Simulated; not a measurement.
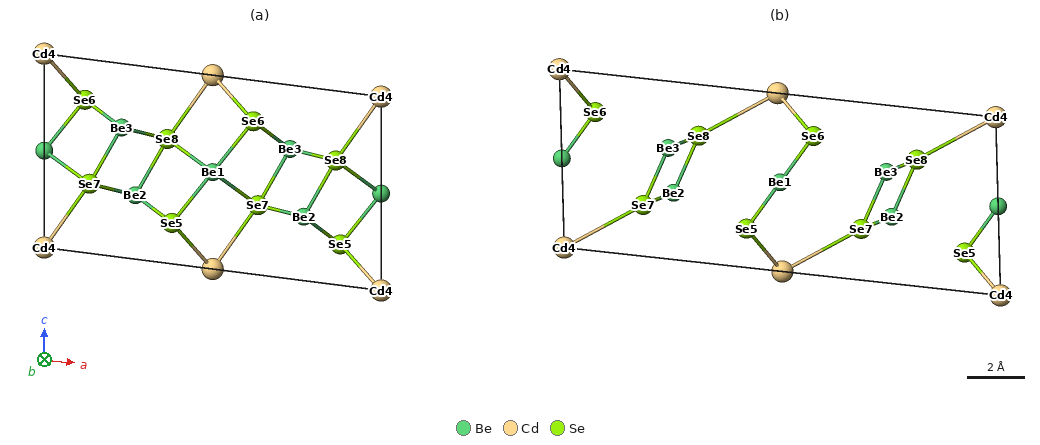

The structure of solid Be₃CdSe₄ (built on the Ca3MnO4-12 type type) before (left) and after (right) a relaxation, at one scale.

A ball-and-stick model of the conventional cell (2 times the calculation's cell), seen along the b axis. Lengths and directions refer to the drawn axes.

The calculation used DFT, r2SCAN+rVV10, plane waves, PAW. Set-up: plane-wave cutoff 500 eV; k-point mesh 8 × 8 × 4; occupations fermi dirac; smearing width 0.03 eV; no spin polarisation; cell and atoms relaxed; force threshold 0.01 eV/Å; at most 120 steps.

Summarise the run.

Answer. The run was cut off at its time limit before the relaxation converged, so the last structure is only a point on the way. Over 16 accepted moves (18 points after the start) the energy falls by 45.8 meV per atom. Largest force component: 0.11 eV/Å at the start, 0.016 eV/Å at the end. Pressure: 1.36 GPa at the start and 0.04 GPa at the end. The line search rejected the trial step at point 8 of the run. At 1 point the geometry stayed and the basis and grid were re-selected for the new cell (energy shift of 2.0 meV per atom at most each time). The largest moves relative to the cell, 0.94 Å, are those of Se7 and Se8. Se8 goes along [−2 0 3]. By element the largest moves are Se 0.94 Å, Be 0.40 Å. Cd stays in place. The volume changes by +26.4 %, with a 11.953 → 15.450 Å (+29.3 %), b 3.505 → 3.731 Å (+6.4 %), c 6.824 → 6.280 Å (−8.0 %), β 97.3° → 97.8°. Near-neighbour distances that change, for instance: Be1–Se7 2.639 → 3.789 Å, Be2–Se5 2.385 → 3.415 Å, Se5–Se7 3.215 → 3.733 Å, Cd4–Se7 2.754 → 3.155 Å. Bonds break, among them: Be2–Se5 (2.38 → 3.41 Å), Be3–Se6 (2.38 → 3.41 Å). Bond angles that change, for instance: Be3–Se7–Cd4 174.4° → 142.1°, Se8–Be3–Se8 93.0° → 116.5°, Be2–Se7–Be2 93.0° → 116.5°. The space group stays C2/m (No. 12).

The r2SCAN+rVV10 relaxation behind this (8 atoms in its input) was stopped at its time limit after 7.6 min of wall time on 4 threads of Arm Neoverse V1, with a peak memory of 2 GiB. Command: `dft run input.yaml --threads 4 --pin off --max-ram 4608MiB --backend cpu --events-out ev --progress --plain --runs-dir out`. The host was shared with other jobs. The program was a development build.
